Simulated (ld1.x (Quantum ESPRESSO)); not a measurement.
## Run report: Ta, pseudopotential generation

- system: tantalum (Ta, Z = 73), core [Kr] 4d10 4f14, reference valence 5s2 5p6 5d4 6s1 6p0, valence charge 13.
- method: ultrasoft potential, PBE, scalar-relativistic, made with ld1.x (Quantum ESPRESSO) 7.5

Results in brief:

- outcome: generated, but the overlap operator is not positive, so unusable
- configuration tests: test run stopped at test 3 of 7 (negative rho)
- lowest eigenvalue of the overlap operator S in a Bessel basis (separate test): -1.3 (d channel); it is negative, so in a basis up to 400 Ry S is not positive definite
- density cutoff estimated by the generator: 122 Ry
- largest excitation error among the tests solved: -38 meV (all-electron minus pseudo) for 5s2 5p6 5d3 6s2 6p0
- range over which the phases arctan(r u′/u) at the test radius agree within 0.05 rad (a looser test near the poles than one of phase shifts): s: up to about 4.3 Ry; p: not judged; d: not judged
- hardware: 1 CPU thread, shared host
- wall time: 4.4 s

Remarks:

The p and d channels couldn't be tested for ghost states or cutoffs, since the overlap operator isn't positive definite there.

The input:
```
 &input
   title='Ta', zed=73., rel=1, dft='PBE', iswitch=3,
   config='[Xe] 4f14 5d4 6s1 6p0',
   nld=3, rlderiv=2.85, eminld=-7.0, emaxld=5.0, deld=0.02
 /
 &inputp
   pseudotype=3, tm=.true., lloc=-1, rcloc=1.80,
   nlcc=.true., new_core_ps=.true., rcore=2.05,
   which_augfun='PSQ', rmatch_augfun_nc=.true.,
   file_pseudopw='Ta.UPF', file_wfcaegen='ae.wfc', file_wfcncgen='nc.wfc', file_beta='beta', file_chi='chi', file_wfcusgen='us.wfc'
 /
6
5S  1  0   2.00   0.00  1.85  2.20  0.0
6S  2  0   1.00   0.00  1.85  2.20  0.0
5P  2  1   6.00   0.00  2.20  2.60  0.0
6P  3  1   0.00   0.00  2.20  2.60  0.0
5D  3  2   4.00   0.00  1.85  2.35  0.0
5D  3  2   0.00   1.60  1.85  2.35  0.0
 &test
   configts(1)='5s2 5p6 5d4 6s1 6p0'
 /
```

Input of the test run:
```
 &input
   title='Ta', zed=73., rel=1, dft='PBE', iswitch=2,
   config='[Xe] 4f14 5d4 6s1 6p0'
 /
 &test
   file_pseudo='Ta.UPF', nconf=8,
   configts(1)='5s2 5p6 5d4 6s1 6p0',
   configts(2)='5s2 5p6 5d3 6s2 6p0',
   configts(3)='5s2 5p6 5d3 6s1 6p0',
   configts(4)='5s2 5p6 5d3 6s0 6p0',
   configts(5)='5s2 5p6 5d3 6s1.5 6p0',
   configts(6)='5s2 5p6 5d1 6s0 6p0',
   configts(7)='5s2 5p6 5d2 6s2 6p0',
   configts(8)='5s2 5p6 5d3 6s0 6p2'
 /
```

Launched with:
```bash
ld1.x < Ta.in > Ta.out
```

Output:
```
     Program LD1 v.7.5
     --------------------------- All-electron run ----------------------------

     Ta
     scalar relativistic calculation

     atomic number is 73.00
     dft =PBE   lsd =0 sic =0 latt =0  beta=0.20 tr2=1.0E-14
     Exchange-correlation= PBE
                           (   1   4   3   4   0   0   0)
     mesh =1273 r(mesh) = 100.43799 a.u. xmin = -7.00 dx = 0.01250
     1 Ry =  13.60569312 eV, c = 137.03599908

     n l     nl                  e(Ry)          e(Ha)          e(eV)
     1 0     1S 1( 2.00)     -4951.6422     -2475.8211    -67370.5241
     2 0     2S 1( 2.00)      -850.6305      -425.3152    -11573.4172
     2 1     2P 1( 6.00)      -745.3522      -372.6761    -10141.0337
     3 0     3S 1( 2.00)      -194.7709       -97.3855     -2649.9932
     3 1     3P 1( 6.00)      -163.4633       -81.7317     -2224.0315
     4 0     4S 1( 2.00)       -39.6126       -19.8063      -538.9568
     4 1     4P 1( 6.00)       -29.3444       -14.6722      -399.2507
     3 2     3D 1(10.00)      -126.9573       -63.4786     -1727.3418
     5 0     5S 1( 2.00)        -5.2418        -2.6209       -71.3180
     5 1     5P 1( 6.00)        -2.7813        -1.3907       -37.8418
     4 2     4D 1(10.00)       -16.2066        -8.1033      -220.5024
     4 3     4F 1(14.00)        -1.6913        -0.8457       -23.0117
     5 2     5D 1( 4.00)        -0.1944        -0.0972        -2.6444
     6 0     6S 1( 1.00)        -0.3648        -0.1824        -4.9636
     6 1     6P 1( 0.00)        -0.0893        -0.0446        -1.2149

     final scf error:  6.2E-15 reached in  26 iterations

     Etot =  -31208.973730 Ry,  -15604.486865 Ha, -424619.719257 eV

     Ekin =   34295.988045 Ry,   17147.994022 Ha,  466620.688685 eV
     Encl =  -77092.011908 Ry,  -38546.005954 Ha,-1048890.256259 eV
     Eh   =   12217.384113 Ry,    6108.692056 Ha,  166225.979003 eV
     Exc  =    -630.333979 Ry,    -315.166990 Ha,   -8576.130686 eV

     normalization and overlap integrals

     s(1S/1S) =  1.000000  <r> =   0.0187  <r2> =    0.0005  r(max) =   0.0116
     s(2S/2S) =  1.000000  <r> =   0.0789  <r2> =    0.0074  r(max) =   0.0670
     s(2P/2P) =  1.000000  <r> =   0.0706  <r2> =    0.0061  r(max) =   0.0549
     s(3S/3S) =  1.000000  <r> =   0.2048  <r2> =    0.0479  r(max) =   0.1891
     s(3P/3P) =  1.000000  <r> =   0.2049  <r2> =    0.0487  r(max) =   0.1868
     s(4S/4S) =  1.000000  <r> =   0.4587  <r2> =    0.2376  r(max) =   0.4262
     s(4P/4P) =  1.000000  <r> =   0.4877  <r2> =    0.2706  r(max) =   0.4480
     s(3D/3D) =  1.000000  <r> =   0.1856  <r2> =    0.0404  r(max) =   0.1529
     s(5S/5S) =  1.000000  <r> =   1.1019  <r2> =    1.3660  r(max) =   0.9847
     s(5P/5P) =  1.000000  <r> =   1.2996  <r2> =    1.9212  r(max) =   1.1298
     s(4D/4D) =  1.000000  <r> =   0.5230  <r2> =    0.3172  r(max) =   0.4593
     s(4F/4F) =  1.000000  <r> =   0.6401  <r2> =    0.5229  r(max) =   0.4424
     s(5D/5D) =  1.000000  <r> =   2.4027  <r2> =    7.3126  r(max) =   1.6033
     s(6S/6S) =  1.000000  <r> =   3.3971  <r2> =   13.2299  r(max) =   2.8138
     s(6P/6P) =  1.000000  <r> =   5.2658  <r2> =   32.6724  r(max) =   4.0941

     ------------------------ End of All-electron run ------------------------

     --------------------- Generating US pseudopotential ---------------------

      Generating local potential from pseudized AE potential:
      Matching radius rcloc =   1.8000

      Local pseudo, rcloc= 1.794 Estimated cut-off energy=     7.82 Ry

      Computing core charge for nlcc:

       r > 2.06 : true rho core
      Core charge pseudized with two Bessel functions
      Integrated core pseudo-charge :   1.48
      Wfc-us  5S rcutus= 2.191  Estimated cut-off energy=    12.11 Ry
      Wfc-us  6S rcutus= 2.191  Estimated cut-off energy=    24.67 Ry
      Wfc-us  5P rcutus= 2.610  Estimated cut-off energy=    13.04 Ry
      Wfc-us  6P rcutus= 2.610  Estimated cut-off energy=    24.44 Ry
      Wfc-us  5D rcutus= 2.362  Estimated cut-off energy=    20.48 Ry
      Wfc-us  5D rcutus= 2.362  Estimated cut-off energy=    35.29 Ry

     Q pseudized with Bessel functions
     Expected ecutrho=     122.2303 due to l1=  2   l2=  2

     ------------------- End of pseudopotential generation -------------------

     --------------------------- All-electron run ----------------------------

     Ta
     scalar relativistic calculation

     atomic number is 73.00
     dft =PBE   lsd =0 sic =0 latt =0  beta=0.20 tr2=1.0E-14
     Exchange-correlation= PBE
                           (   1   4   3   4   0   0   0)
     mesh =1273 r(mesh) = 100.43799 a.u. xmin = -7.00 dx = 0.01250
     1 Ry =  13.60569312 eV, c = 137.03599908

     n l     nl                  e(Ry)          e(Ha)          e(eV)
     1 0     1S 1( 2.00)     -4951.6422     -2475.8211    -67370.5241
     2 0     2S 1( 2.00)      -850.6305      -425.3152    -11573.4172
     2 1     2P 1( 6.00)      -745.3522      -372.6761    -10141.0337
     3 0     3S 1( 2.00)      -194.7709       -97.3855     -2649.9932
     3 1     3P 1( 6.00)      -163.4633       -81.7317     -2224.0315
     4 0     4S 1( 2.00)       -39.6126       -19.8063      -538.9568
     4 1     4P 1( 6.00)       -29.3444       -14.6722      -399.2507
     3 2     3D 1(10.00)      -126.9573       -63.4786     -1727.3418
     5 0     5S 1( 2.00)        -5.2418        -2.6209       -71.3180
     5 1     5P 1( 6.00)        -2.7813        -1.3907       -37.8418
     4 2     4D 1(10.00)       -16.2066        -8.1033      -220.5024
     4 3     4F 1(14.00)        -1.6913        -0.8457       -23.0117
     5 2     5D 1( 4.00)        -0.1944        -0.0972        -2.6444
     6 0     6S 1( 1.00)        -0.3648        -0.1824        -4.9636
     6 1     6P 1( 0.00)        -0.0893        -0.0446        -1.2149

     final scf error:  6.2E-15 reached in  26 iterations

     Etot =  -31208.973730 Ry,  -15604.486865 Ha, -424619.719257 eV

     Ekin =   34295.988045 Ry,   17147.994022 Ha,  466620.688685 eV
     Encl =  -77092.011908 Ry,  -38546.005954 Ha,-1048890.256259 eV
     Eh   =   12217.384113 Ry,    6108.692056 Ha,  166225.979003 eV
     Exc  =    -630.333979 Ry,    -315.166990 Ha,   -8576.130686 eV

     normalization and overlap integrals

     s(1S/1S) =  1.000000  <r> =   0.0187  <r2> =    0.0005  r(max) =   0.0116
     s(2S/2S) =  1.000000  <r> =   0.0789  <r2> =    0.0074  r(max) =   0.0670
     s(2P/2P) =  1.000000  <r> =   0.0706  <r2> =    0.0061  r(max) =   0.0549
     s(3S/3S) =  1.000000  <r> =   0.2048  <r2> =    0.0479  r(max) =   0.1891
     s(3P/3P) =  1.000000  <r> =   0.2049  <r2> =    0.0487  r(max) =   0.1868
     s(4S/4S) =  1.000000  <r> =   0.4587  <r2> =    0.2376  r(max) =   0.4262
     s(4P/4P) =  1.000000  <r> =   0.4877  <r2> =    0.2706  r(max) =   0.4480
     s(3D/3D) =  1.000000  <r> =   0.1856  <r2> =    0.0404  r(max) =   0.1529
     s(5S/5S) =  1.000000  <r> =   1.1019  <r2> =    1.3660  r(max) =   0.9847
     s(5P/5P) =  1.000000  <r> =   1.2996  <r2> =    1.9212  r(max) =   1.1298
     s(4D/4D) =  1.000000  <r> =   0.5230  <r2> =    0.3172  r(max) =   0.4593
     s(4F/4F) =  1.000000  <r> =   0.6401  <r2> =    0.5229  r(max) =   0.4424
     s(5D/5D) =  1.000000  <r> =   2.4027  <r2> =    7.3126  r(max) =   1.6033
     s(6S/6S) =  1.000000  <r> =   3.3971  <r2> =   13.2299  r(max) =   2.8138
     s(6P/6P) =  1.000000  <r> =   5.2658  <r2> =   32.6724  r(max) =   4.0941

     ------------------------ End of All-electron run ------------------------

     Computing logarithmic derivative in   2.86713
     Computing logarithmic derivative in   2.86713
     Computing the partial wave expansion
     R is outside the sphere for l=    0 j= 0.00
     R is outside the sphere for l=    0 j= 0.00
     R is outside the sphere for l=    1 j= 0.00
     R is outside the sphere for l=    1 j= 0.00
     R is outside the sphere for l=    2 j= 0.00
     R is outside the sphere for l=    2 j= 0.00

     ---------------------- Testing the pseudopotential ----------------------

     Ta
     scalar relativistic calculation

     atomic number is 73.00   valence charge is 13.00
     dft =PBE   lsd =0 sic =0 latt =0  beta=0.20 tr2=1.0E-14
     mesh =1273 r(mesh) = 100.43799 xmin = -7.00 dx = 0.01250

     n l     nl             e AE (Ry)        e PS (Ry)    De AE-PS (Ry)
     1 0     5S   1( 2.00)       -5.24177       -5.24174       -0.00003
     2 1     5P   1( 6.00)       -2.78132       -2.78129       -0.00002
     3 2     5D   1( 4.00)       -0.19436       -0.19436       -0.00000
     2 0     6S   1( 1.00)       -0.36482       -0.36481       -0.00000
     3 1     6P   1( 0.00)       -0.08930       -0.08930        0.00000

     eps = 2.6E-16  iter =  6

     Etot =  -31208.973730 Ry,  -15604.486865 Ha, -424619.719257 eV
     Etotps =  -119.715440 Ry,     -59.857720 Ha,   -1628.811545 eV

     Ekin =      20.548859 Ry,      10.274430 Ha,     279.581472 eV
     Encl =    -240.998180 Ry,    -120.499090 Ha,   -3278.947279 eV
     Ehrt =      93.588964 Ry,      46.794482 Ha,    1273.342724 eV
     Ecxc =     -15.731990 Ry,      -7.865995 Ha,    -214.044633 eV
     (Ecc =      -1.096464 Ry,      -0.548232 Ha,     -14.918149 eV)
     Epseu=      22.876907 Ry,      11.438453 Ha,     311.256170 eV

     ---------------------- End of pseudopotential test ----------------------
```

Output of the test run (extracts):
```
     ---------------------- Testing the pseudopotential ----------------------

     Ta
     scalar relativistic calculation

     atomic number is 73.00   valence charge is 13.00
     dft =PBE   lsd =0 sic =0 latt =0  beta=0.20 tr2=1.0E-14
     mesh =1273 r(mesh) = 100.43799 xmin = -7.00 dx = 0.01250

     n l     nl             e AE (Ry)        e PS (Ry)    De AE-PS (Ry)
     1 0     5S   1( 2.00)       -5.24177       -5.24174       -0.00003
     2 1     5P   1( 6.00)       -2.78132       -2.78129       -0.00002
     3 2     5D   1( 4.00)       -0.19436       -0.19436       -0.00000
     2 0     6S   1( 1.00)       -0.36482       -0.36481       -0.00000
     3 1     6P   1( 0.00)       -0.08930       -0.08930        0.00000

     eps = 2.6E-16  iter =  6

     Etot =  -31208.973730 Ry,  -15604.486865 Ha, -424619.719257 eV
     Etotps =  -119.715440 Ry,     -59.857720 Ha,   -1628.811545 eV

     Ekin =      20.548859 Ry,      10.274430 Ha,     279.581472 eV
     Encl =    -240.998180 Ry,    -120.499090 Ha,   -3278.947279 eV
     Ehrt =      93.588964 Ry,      46.794482 Ha,    1273.342724 eV
     Ecxc =     -15.731990 Ry,      -7.865995 Ha,    -214.044633 eV
     (Ecc =      -1.096464 Ry,      -0.548232 Ha,     -14.918149 eV)
     Epseu=      22.876907 Ry,      11.438453 Ha,     311.256170 eV

     ---------------------- End of pseudopotential test ----------------------

     ---------------------- Testing the pseudopotential ----------------------

     Ta
     scalar relativistic calculation

     atomic number is 73.00   valence charge is 13.00
     dft =PBE   lsd =0 sic =0 latt =0  beta=0.20 tr2=1.0E-14
     mesh =1273 r(mesh) = 100.43799 xmin = -7.00 dx = 0.01250

     n l     nl             e AE (Ry)        e PS (Ry)    De AE-PS (Ry)
     1 0     5S   1( 2.00)       -5.36556       -5.36404       -0.00151
     2 1     5P   1( 6.00)       -2.89574       -2.89732        0.00158
     3 2     5D   1( 3.00)       -0.26390       -0.26837        0.00447
     2 0     6S   1( 2.00)       -0.40000       -0.39776       -0.00223
     3 1     6P   1( 0.00)       -0.10225       -0.10527        0.00302

     eps = 4.7E-15  iter = 14

     Etot =  -31209.127621 Ry,  -15604.563811 Ha, -424621.813051 eV
     Etotps =  -119.866551 Ry,     -59.933275 Ha,   -1630.867507 eV
     dEtot_ae =      -0.153891 Ry
     dEtot_ps =      -0.151110 Ry,   Delta E=      -0.002781 Ry

     Ekin =      22.288224 Ry,      11.144112 Ha,     303.246731 eV
     Encl =    -239.344644 Ry,    -119.672322 Ha,   -3256.449781 eV
     Ehrt =      92.296535 Ry,      46.148267 Ha,    1255.758328 eV
     Ecxc =     -15.546856 Ry,      -7.773428 Ha,    -211.525746 eV
     (Ecc =      -1.096464 Ry,      -0.548232 Ha,     -14.918149 eV)
     Epseu=      20.440191 Ry,      10.220095 Ha,     278.102961 eV

     ---------------------- End of pseudopotential test ----------------------

     ---------------------- Testing the pseudopotential ----------------------

     Ta
     scalar relativistic calculation

     atomic number is 73.00   valence charge is 13.00
     dft =PBE   lsd =0 sic =0 latt =0  beta=0.20 tr2=1.0E-14
     mesh =1273 r(mesh) = 100.43799 xmin = -7.00 dx = 0.01250

     n l     nl             e AE (Ry)        e PS (Ry)    De AE-PS (Ry)
     1 0     5S   1( 2.00)       -5.89499       -5.89679        0.00180
     2 1     5P   1( 6.00)       -3.42663       -3.42970        0.00307
     3 2     5D   1( 3.00)       -0.77071       -0.77445        0.00374
     2 0     6S   1( 1.00)       -0.85403       -0.85275       -0.00128
     3 1     6P   1( 0.00)       -0.48603       -0.49002        0.00398

     eps = 1.2E-15  iter = 12

     Etot =  -31208.505287 Ry,  -15604.252643 Ha, -424613.345756 eV
     Etotps =  -119.245802 Ry,     -59.622901 Ha,   -1622.421794 eV
     dEtot_ae =       0.468444 Ry
     dEtot_ps =       0.469638 Ry,   Delta E=      -0.001194 Ry

     Ekin =      20.375868 Ry,      10.187934 Ha,     277.227809 eV
     Encl =    -232.429039 Ry,    -116.214519 Ha,   -3162.358176 eV
     Ehrt =      85.729504 Ry,      42.864752 Ha,    1166.409316 eV
     Ecxc =     -15.207182 Ry,      -7.603591 Ha,    -206.904255 eV
     (Ecc =      -1.096464 Ry,      -0.548232 Ha,     -14.918149 eV)
     Epseu=      22.285047 Ry,      11.142524 Ha,     303.203511 eV

     ---------------------- End of pseudopotential test ----------------------
```

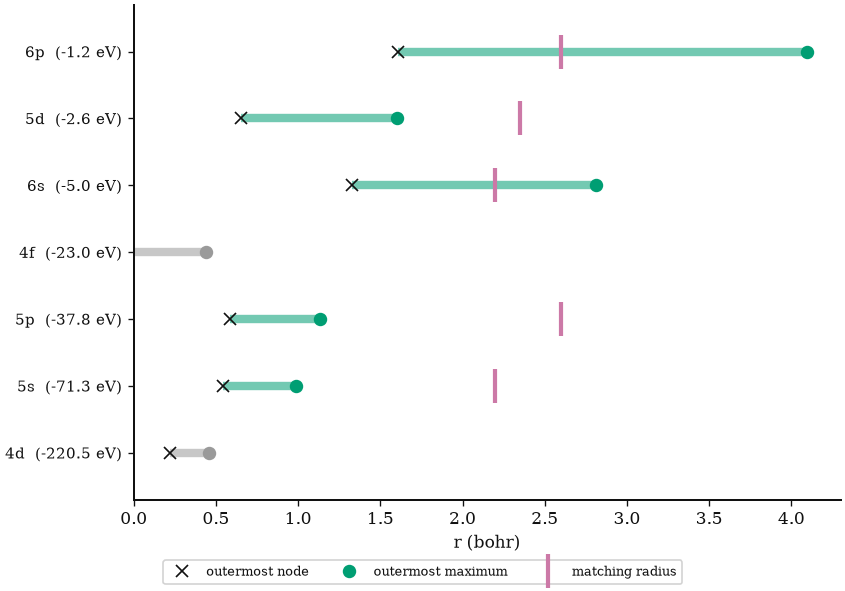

**Figure 1.** Outer shells of the all-electron reference atom: each bar runs from the outermost node (or the nucleus) to the outermost maximum of u(r); the tick is the radius chosen for the pseudo-wave. Shells without a tick have no pseudo-wave of their own. Levels, nodes and maxima are from ld1.x, scalar-relativistic.

- Radii against the shells: 5s: 2.20 bohr, outside the maximum; 5p: 2.60 bohr, outside the maximum; 6s: 2.20 bohr, between node and maximum; 5d: 2.35 bohr, outside the maximum; 6p: 2.60 bohr, between node and maximum. The p and d channels couldn't be tested for ghost states or cutoffs, since the overlap operator isn't positive definite there.

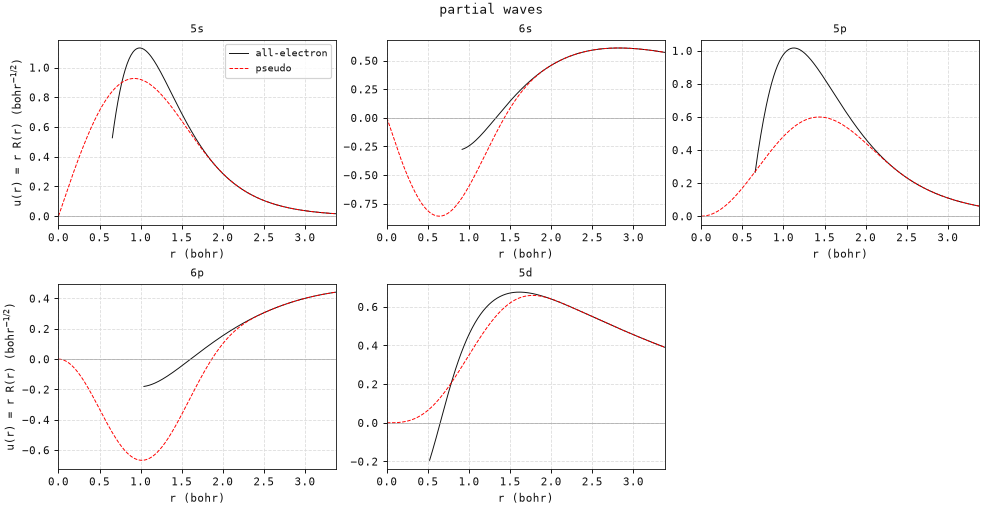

**Figure 2.** Partial waves u(r) = r R(r), all-electron (solid) and pseudo (dashed). The innermost oscillations of some all-electron curves aren't drawn. Reference configuration 5s2 5p6 5d4 6s1 6p0.

- Matching radii: 5s at 2.20 bohr; 6s at 2.20 bohr; 5p at 2.60 bohr; 6p at 2.60 bohr; 5d at 2.35 bohr. The curves merge smoothly, so the plot gives these only roughly.
- Nodes of the pseudo-waves: 5s has no node; 6s has a node at about 1.4 bohr; 5p has no node; 6p has a node at about 1.9 bohr; 5d has no node. A node in 6s and 6p is allowed, since a lower shell of the same l is also in the valence. The potential isn't sound: its overlap operator has a negative eigenvalue, -1.3.
